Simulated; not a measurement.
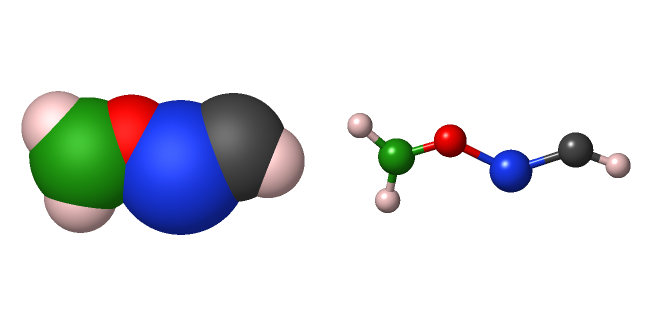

Two views of one molecule. Colours: boron green, oxygen red, silicon blue, carbon dark grey, hydrogen pink.

The geometry was computed by an optimisation with PBE0-D4/def2-TZVP. No frequency run is at hand to confirm it as a minimum.

Question: Count the atoms of each element.

Answer: CH₃BOSi, 7 atoms: 1 carbon, 3 hydrogen, 1 boron, 1 oxygen and 1 silicon.

Question: Which point group does it belong to?

Answer: Cs.

The parts below concern this one geometry. Atoms keep their numbers from picture to picture.

## Shape

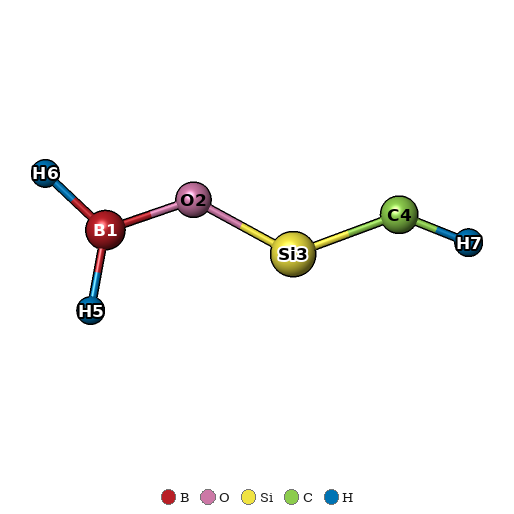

The atoms are numbered. No frequency run is at hand to confirm it as a minimum.

List the bonds and their lengths.

| bond | length (Å) |
| --- | --- |
| B1–O2 | 1.359 |
| B1–H5 | 1.200 |
| B1–H6 | 1.195 |
| O2–Si3 | 1.641 |
| Si3–C4 | 1.654 |
| C4–H7 | 1.082 |

## Electronic properties

No frequency run is at hand to confirm it as a minimum. Level of theory: RKS PBE0-D4/def2-TZVPP.

Question: Estimate the LUMO energy (Kohn–Sham orbital).

Answer: −3.45 eV.

Question: Give the HOMO energy (Kohn–Sham orbital) at this level.

Answer: −6.74 eV.

Question: Give the dispersion correction at this level.

Answer: −10.5 kJ/mol.

## Dipole moment

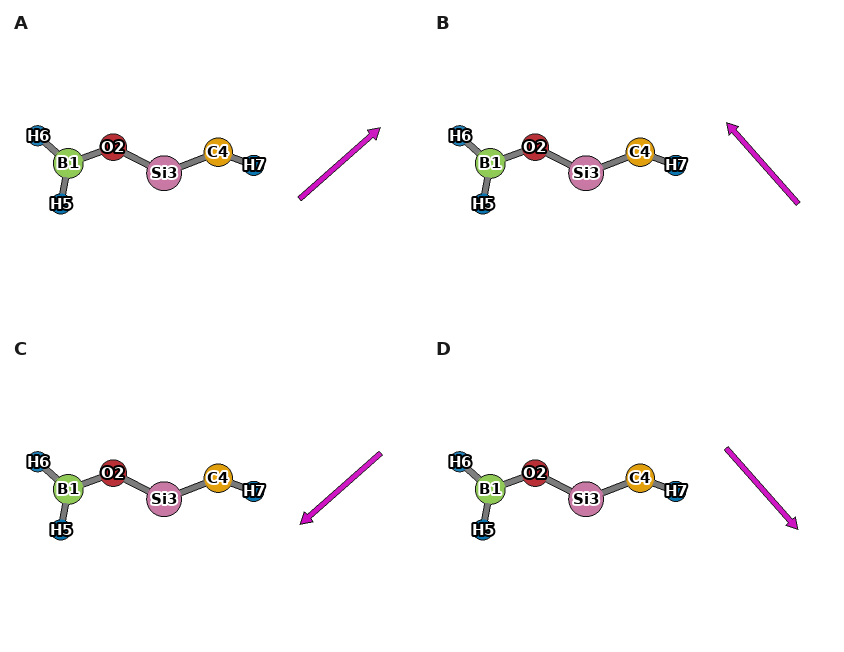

The same molecule four times, each with an arrow. No frequency run is at hand to confirm it as a minimum. Properties computed with RKS PBE0-D4/def2-TZVP.

Question: Which arrow points along the dipole moment, from the negative to the positive end?

Answer: C. The dipole moment is 1.43 D; it points from the side of H7 to the side of H5 (the outermost atoms at the two ends).

## Charges

The questions are on Mulliken charges. No frequency run is at hand to confirm it as a minimum. Method: RKS PBE0-D4/def2-TZVP.

List the Mulliken charges.

| atom | value (e) |
| --- | --- |
| B1 | 0.07 |
| O2 | −0.26 |
| Si3 | 0.33 |
| C4 | −0.34 |
| H5 | 0.01 |
| H6 | 0.02 |
| H7 | 0.17 |

Mulliken values depend strongly on the basis set and can even reverse the polarity of a bond.

Wall time of the runs with 7 atoms in the input: PBE0-D4/def2-TZVPP, 3.2 s; PBE0-D4/def2-TZVP, 18 s. They ran on 2 threads of Arm Neoverse V1. Launch command: `dft run in.yaml --threads 2 --pin off --events-out ev --progress --plain --max-ram 4352MiB`. Each time covers all that its run computed. The hosts were shared with other jobs. The program was a development build.
